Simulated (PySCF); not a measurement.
# C3H7Br (n-propyl bromide): the cost of one run

Computed with PySCF 2.14.0, with density-fitted response routines of our own, on a single molecule in the gas phase. Atoms count from 0, in the outputs and in this text.

## 1. The molecule as given

11 atoms, charge 0, multiplicity 1; geometry from: MMFF94s.

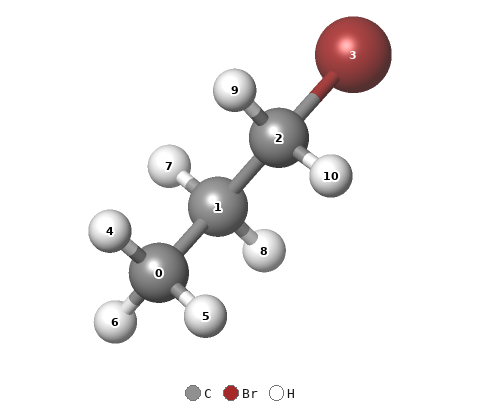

As it starts; carbon grey, bromine red, hydrogen white, atoms numbered.

## 2. Optimising the geometry at PBE0-D3(BJ)/def2-SVP

What the job is given:

```
{"job": {"xc": "PBE0", "basis": "def2-SVP", "d3": "d3bj", "grid": 1, "kind": "geom"}, "charge": 0, "multiplicity": 1}
C     -1.345208    -0.076446    -0.062765
C      0.096131    -0.557551    -0.106388
C      1.062644     0.576033     0.186326
Br     2.892653    -0.084579     0.119938
H     -1.519729     0.707447    -0.806732
H     -1.595107     0.324626     0.924719
H     -2.028131    -0.904840    -0.275652
H      0.301477    -0.986365    -1.094668
H      0.226700    -1.366126     0.622930
H      0.992216     1.376529    -0.555224
H      0.916354     0.991271     1.187239
```

Command:

```console
$ OMP_NUM_THREADS=1 python probes_run.py task.json out
```

One launch serves the whole session: the jobs run in the order shown.

Q: Estimate the wall time and peak memory of this first job on 1 thread of Arm Neoverse V1, shared host.

About 17 s, with a peak of 0.43 GiB.
